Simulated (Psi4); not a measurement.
# HMgS (SMILES [Mg][SH]): UBLYP/def2-TZVPPD

What is the vertical ionisation energy of HMgS at UBLYP/def2-TZVPPD? Input form: a Python script.

The results are computed with Psi4 1.11.

### Step 1. Starting point

HMgS has 3 atoms, charge 0, and is taken as a doublet. SMILES: `[Mg][SH]`. The shape is that of a PBE0-D4/def2-TZVP optimisation.

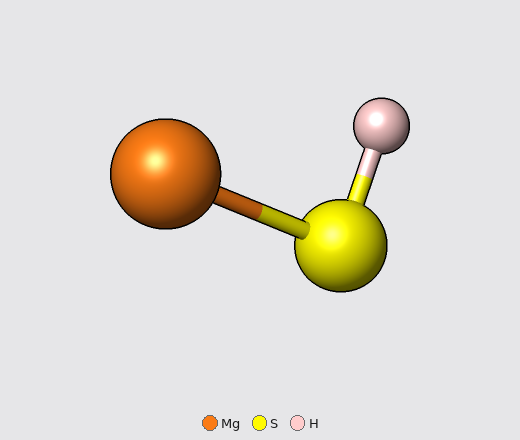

The structure, seen from a chosen angle (magnesium orange, sulfur yellow, hydrogen pink).

### Step 2. Energy and gradient at UBLYP/def2-TZVPPD

hmgs.py

```python
import psi4

psi4.set_memory(1600000000)
psi4.set_num_threads(1)
psi4.set_output_file('hmgs.out', False)

mol = psi4.geometry("""
0 2
Mg     1.366100    -0.566400     0.678300
S     -0.680600    -0.418400    -0.415200
H     -0.696400     0.920100    -0.276400
symmetry c1
no_reorient
no_com
""")

psi4.set_options({
    'basis': 'def2-TZVPPD',
    'reference': 'uks',
    'puream': True,
    'e_convergence': 1e-09,
    'd_convergence': 1e-08,
    'scf_type': 'pk',
    'dft_radial_points': 99,
    'dft_spherical_points': 590,
    'maxiter': 200,
})

e_tot, wfn = psi4.gradient("blyp", return_wfn=True)
psi4.oeprop(wfn, "LOWDIN_CHARGES", "DIPOLE", "MAYER_INDICES", title="BLYP")
print('gradient / Eh bohr^-1')
print(e_tot.np.round(6))
print(f'energy = {wfn.energy():.10f} Eh')
```

Launch:

```
python hmgs.py
```

hmgs.out:

```text
Psi4 1.11 release

gradient() will perform analytic gradient computation.

   => Loading Basis Set <=

    Name: DEF2-TZVPPD
    Role: ORBITAL
    Keyword: BASIS

         ---------------------------------------------------------
                                   SCF
                              UKS Reference
                        1 Threads,   1525 MiB Core
         ---------------------------------------------------------

  ==> Geometry <==

    Molecular point group: c1
    Full point group: C1

    Geometry (in Angstrom), charge = 0, multiplicity = 2:

[... 132 lines left out ...]
                        Total Energy        Delta E     RMS |[F,P]|
[... 5 lines left out ...]
   @UKS iter   4:  -598.89628960336358   -5.74672e-02   1.01408e-03 DIIS/ADIIS
[... 4 lines left out ...]
   @UKS iter   9:  -598.90202106967649   -1.18519e-06   1.12367e-06 DIIS
[... 12 lines left out ...]
   @Spin Contamination Metric:   9.934048800E-04
[... 41 lines left out ...]
    Final Occupation by Irrep:
[... 13 lines left out ...]
    DFT Exchange-Correlation Energy =     -42.5383462163325348
[... 27 lines left out ...]
 Dipole Y            :         23.8559482          -23.7559361            0.1000121
[... 114 lines left out ...]
 Dipole Z            :         -1.7893617            2.3054659            0.5161042
[... 7 lines left out ...]
       3     H     0.73042  0.72296  0.00746 -0.45338

  Total alpha = 15.00000, Total beta = 14.00000, Total charge =  0.00000

  Mayer Bond Indices:

  Total Bond Index:
  Irrep: 1 Size: 3 x 3

                 1                   2                   3

    1     0.00000000000000     0.89519440176548    -0.00876053796963
    2     0.89519440176548     0.00000000000000     0.99467199977620
    3    -0.00876053796963     0.99467199977620     0.00000000000000

  Alpha Contribution:
  Irrep: 1 Size: 3 x 3

                 1                   2                   3

    1     0.00000000000000     0.33609415184508    -0.01200625084034
    2     0.33609415184508     0.00000000000000     0.50207196542114
    3    -0.01200625084034     0.50207196542114     0.00000000000000

  Beta Contribution:
  Irrep: 1 Size: 3 x 3

                 1                   2                   3

    1     0.00000000000000     0.55910024992040     0.00324571287071
    2     0.55910024992040     0.00000000000000     0.49260003435506
    3     0.00324571287071     0.49260003435506     0.00000000000000

  Atomic Valences:

 #  #
 Irrep: 1
      1:    0.886433863795854
      2:    1.889866401541678
      3:    0.985911461806568
```

The script printed:

```text
gradient / Eh bohr^-1
[[-0.005267  0.000539 -0.002796]
 [ 0.00497   0.0041    0.003147]
 [ 0.000297 -0.004639 -0.00035 ]]
energy = -598.9020210812 Eh
```

Run time: 17 s. Hardware: 1 thread of Intel Xeon Platinum 8488C (Sapphire Rapids), shared host; peak memory 0.64 GiB.

### Step 3. The singlet cation at the same level

hmgs.py

```python
import psi4

psi4.set_memory(1600000000)
psi4.set_num_threads(1)
psi4.set_output_file('psi4.out', False)

mol = psi4.geometry("""
1 1
Mg     2.58155486    -1.07034088     1.28180123
S     -1.28614760    -0.79066141    -0.78461429
H     -1.31600527     1.73873701    -0.52232030
units bohr
symmetry c1
""")

options = {'puream': True, 'e_convergence': 1e-09, 'd_convergence': 1e-08, 'scf_type': 'pk', 'dft_radial_points': 99, 'dft_spherical_points': 590}
psi4.set_options(options)

E, wfn = psi4.gradient("blyp/def2-TZVPPD", return_wfn=True)
psi4.oeprop(wfn, "DIPOLE", "WIBERG_LOWDIN_INDICES", "LOWDIN_CHARGES")
print('gradient / Eh bohr^-1')
print(E.np.round(6))
print(f'energy = {wfn.energy():.10f} Eh')
for k, v in sorted(psi4.core.scalar_variables().items()):
    print(f'{k:45s} {v:18.10f}')
```

Launch:

```
python hmgs.py
```

psi4.out:

```text
Psi4 1.11 release

gradient() will perform analytic gradient computation.

   => Loading Basis Set <=

    Name: DEF2-TZVPPD
    Role: ORBITAL
    Keyword: BASIS

         ---------------------------------------------------------
                                   SCF
                              RKS Reference
                        1 Threads,   1525 MiB Core
         ---------------------------------------------------------

  ==> Geometry <==

    Molecular point group: c1
    Full point group: Cs

    Geometry (in Bohr), charge = 1, multiplicity = 1:

[... 132 lines left out ...]
                        Total Energy        Delta E     RMS |[F,P]|
[... 5 lines left out ...]
   @RKS iter   4:  -598.62502470439290   -6.98335e-02   1.40349e-03 ADIIS/DIIS
[... 4 lines left out ...]
   @RKS iter   9:  -598.63664034571752   -3.78572e-07   2.62677e-06 DIIS
[... 29 lines left out ...]
    Final Occupation by Irrep:
[... 12 lines left out ...]
    DFT Exchange-Correlation Energy =     -42.3141095082426375
[... 18 lines left out ...]
 Dipole Y            :         -1.3044043            1.2965257           -0.0078786
[... 113 lines left out ...]
 Dipole Z            :          0.0000000            0.0000000            0.0000000
[... 2 lines left out ...]
 ------------------------------------------------------------------------------------
  Lowdin Charges: (a.u.)
   Center  Symbol    Alpha    Beta     Spin     Total
       1    MG     5.49509  5.49509  0.00000  1.00982
       2     S     7.81259  7.81259  0.00000  0.37481
       3     H     0.69232  0.69232  0.00000 -0.38463

  Total alpha = 14.00000, Total beta = 14.00000, Total charge =  1.00000

  Wiberg Bond Indices using Orthogonal Lowdin Orbitals:

  Irrep: 1 Size: 3 x 3

                 1                   2                   3

    1     0.00000000000000     1.48293732183028     0.24064614734135
    2     1.48293732183028     0.00000000000000     1.67195429500294
    3     0.24064614734135     1.67195429500294     0.00000000000000

  Atomic Valences:

 #  #
 Irrep: 1
      1:    1.723583469171631
      2:    3.154891616833219
      3:    1.912600442344285
```

The script printed:

```text
gradient / Eh bohr^-1
[[ 1.0554e-02 -5.3500e-04  0.0000e+00]
 [-1.0537e-02  7.2400e-03  0.0000e+00]
 [-1.6000e-05 -6.7060e-03 -0.0000e+00]]
energy = -598.6366403981 Eh
CURRENT ENERGY                                   -598.6366403981
CURRENT REFERENCE ENERGY                         -598.6366403981
DD SOLVATION ENERGY                                 0.0000000000
DFT FUNCTIONAL TOTAL ENERGY                      -598.6366403981
DFT TOTAL ENERGY                                 -598.6366403981
DFT VV10 ENERGY                                     0.0000000000
DFT XC ENERGY                                     -42.3141095082
GRID ELECTRONS ALPHA                               13.9999999390
GRID ELECTRONS BETA                                13.9999999390
GRID ELECTRONS TOTAL                               27.9999998780
NUCLEAR REPULSION ENERGY                           52.3254873224
ONE-ELECTRON ENERGY                              -927.7679383335
PCM POLARIZATION ENERGY                             0.0000000000
PE ENERGY                                           0.0000000000
SCF ITERATION ENERGY                             -598.6366403981
SCF ITERATIONS                                     12.0000000000
SCF TOTAL ENERGY                                 -598.6366403981
TWO-ELECTRON ENERGY                               319.1199201213
XC GRID RADIAL POINTS                              99.0000000000
XC GRID SPHERICAL POINTS                          590.0000000000
XC GRID TOTAL POINTS                           169524.0000000000
```

Wall time 12 s (1 thread of Intel Xeon Platinum 8488C (Sapphire Rapids), shared host); peak memory 0.63 GiB.

### Step 4. Outcome

At UBLYP/def2-TZVPPD:

```
                                          quantity          value
                        doublet HMgS: total energy  -598.90202 Eh
                       doublet HMgS: dipole moment         2.72 D
  doublet HMgS: HOMO energy (highest over α and β)       -4.40 eV
   doublet HMgS: LUMO energy (lowest over α and β)       -3.40 eV
                                doublet HMgS: ⟨S²⟩          0.751
            doublet HMgS: largest force on an atom     0.369 eV/Å
                      singlet cation: total energy  -598.63664 Eh
                       singlet cation: HOMO energy      -10.99 eV
                       singlet cation: LUMO energy       -9.98 eV
                     singlet cation: HOMO–LUMO gap        1.01 eV
          singlet cation: largest force on an atom     0.657 eV/Å
vertical ionisation energy (to the singlet cation)       7.221 eV
```

Removing an electron at fixed nuclei costs 7.22 eV (167 kcal/mol). The largest force (doublet HMgS) is 0.37 eV/Å: the shape isn't a stationary point for this species at this level. The negative HOMO energy of the first species, 4.40 eV, lies 2.82 eV below that difference.
